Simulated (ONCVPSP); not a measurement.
# Run report: At, pseudopotential generation

Astatine (At, Z = 85), core [Xe] 4f14 5d10, reference valence 6s2 6p5, valence charge 7. Level asked for: ONCV potential, PBE, scalar-relativistic, made with ONCVPSP 4.0.1.

### What the run reported

```
quantity                      value
 outcome        ended with an error
hardware  1 CPU thread, shared host
```

### What went wrong

The generator stopped with the message “ERROR pspot: first pseudo wave function has node, program will stop”. In words: the optimised pseudo-wave of the first projector has a node, so the radial equation cannot be inverted for a potential. It was at work on the s channel when it stopped.

### Input file
```
# ATOM AND REFERENCE CONFIGURATION
# atsym  z   nc   nv     iexc    psfile
  At 85.00   13    2        4      upf
#
#   n    l    f
    1    0    2.00
    2    0    2.00
    2    1    6.00
    3    0    2.00
    3    1    6.00
    3    2   10.00
    4    0    2.00
    4    1    6.00
    4    2   10.00
    4    3   14.00
    5    0    2.00
    5    1    6.00
    5    2   10.00
    6    0    2.00
    6    1    5.00
#
# PSEUDOPOTENTIAL AND OPTIMIZATION
# lmax
    1
#
#   l,   rc,      ep,       ncon, nbas, qcut
    0    1.60    0.00    4    7    5.10
    1    2.00    0.00    3    6    3.60
#
# LOCAL POTENTIAL
# lloc, lpopt,  rc(5),   dvloc0
    4    2    1.55    0.00
#
# VANDERBILT-KLEINMAN-BYLANDER PROJECTORs
# l, nproj, debl
    0    2    1.30
    1    1    3.70
#
# MODEL CORE CHARGE
# icmod, fcfact, rcfact
    1    0.45    0.00
#
# LOG DERIVATIVE ANALYSIS
# epsh1, epsh2, depsh
   -2.00    5.00    0.02
#
# OUTPUT GRID
# rlmax, drl
    6.00    0.01
#
# TEST CONFIGURATIONS
# ncnf
    4
# nvcnf
#   n    l    f
    2
    6    0    2.00
    6    1    4.00
#
    2
    6    0    2.00
    6    1    3.00
#
    2
    6    0    2.00
    6    1    2.00
#
    2
    6    0    1.00
    6    1    5.00
#
```

Run as:
```bash
oncvpsp.x < At.dat > At.out
```

### Log (extracts)
```
ONCVPSP  (Optimized Norm-Conservinng Vanderbilt PSeudopotential)
scalar-relativistic version 4.0.1

#   n    l    f        energy (Ha)
    1    0    2.00    -3.5259078E+03
    2    0    2.00    -6.3919968E+02
    2    1    6.00    -5.4342919E+02
    3    0    2.00    -1.5595694E+02
    3    1    6.00    -1.2879705E+02
    3    2   10.00    -1.0241923E+02
    4    0    2.00    -3.6733021E+01
    4    1    6.00    -2.7841904E+01
    4    2   10.00    -1.7958940E+01
    4    3   14.00    -7.1474261E+00
    5    0    2.00    -6.8546712E+00
    5    1    6.00    -4.2933708E+00
    5    2   10.00    -1.4561450E+00
    6    0    2.00    -7.1198927E-01
    6    1    5.00    -2.4501323E-01

Reference configufation results
  iterations    24
  all-electron total energy (Ha)   -2.28679255D+04

Begin loop to  construct optimized pseudo wave functions
and semi-local pseudopoentials for all angular momenta

   Wellstate for l =  0  n =  7
     eigenvalue =   0.5880
     asymptotic potential =   1.0880
     half-point radius =  3.6981

Calculating optimized projector #   1

 for l=   0

    Fraction of norm inside rc  0.299191
    Optimizing pswf for qcut=   5.10 a_B^-1,  ecut=  13.01 Ha
    Residual kinetic energy error=  5.08D-04 Ha
 ERROR pspot:  first pseudo wave function has node,          program will stop
 ERROR pspot: try changing psp parameters for this l
```

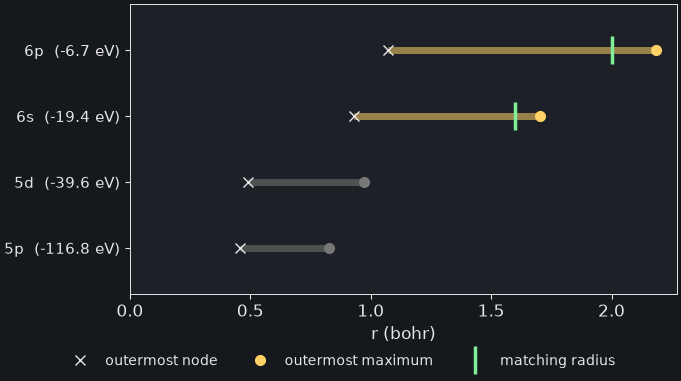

**Figure 1.** Outer shells of the all-electron reference atom: each bar runs from the outermost node (or the nucleus) to the outermost maximum of u(r); the tick is the radius chosen for the pseudo-wave. Shells without a tick have no pseudo-wave of their own. Levels, nodes and maxima are from ld1.x, scalar-relativistic.

- Radii against the shells: 6s: 1.60 bohr, between node and maximum; 6p: 2.00 bohr, between node and maximum.

Time and hardware: the ONCVPSP run behind this lasted 0.36 s of wall time on one thread (processor not recorded).
